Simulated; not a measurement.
# Atoms in SiC

SiC in the hexagonal space group P6₃/mmc, a = 2.852 Å and c = 4.732 Å. The picture shows the structure after relaxing cell and atoms with PBEsol.

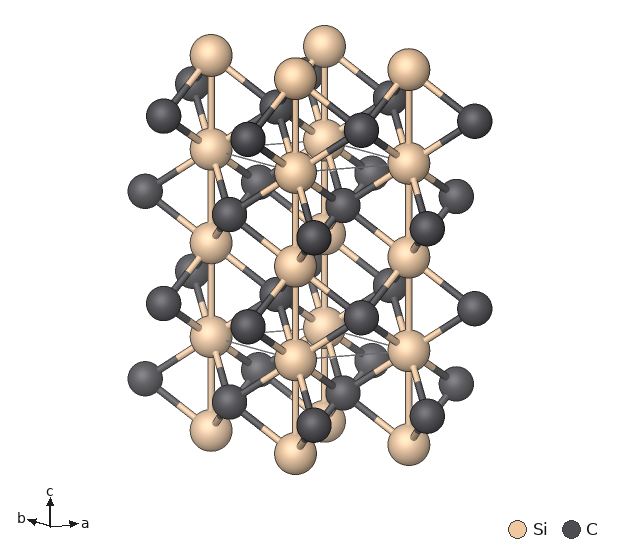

Atoms beyond the cell are drawn where they complete the neighbours of those inside.

Around each Si lie six C and two Si, six at 2.03 Å and two at 2.37 Å. Each C is bound to six Si. Taken together, the bonds run through the whole crystal in three dimensions.

With 2 formula units in a cell of 33.3 Å³ the density is 3.99 g/cm³. The structure was constructed for the calculation and doesn't come from an experiment.

Run time: 4 s on 4 threads of Intel Xeon Platinum 8488C (Sapphire Rapids), shared host (cell relaxation, PBEsol, SiC, 4 atoms, k-mesh 15×15×8, cutoff 420 eV).
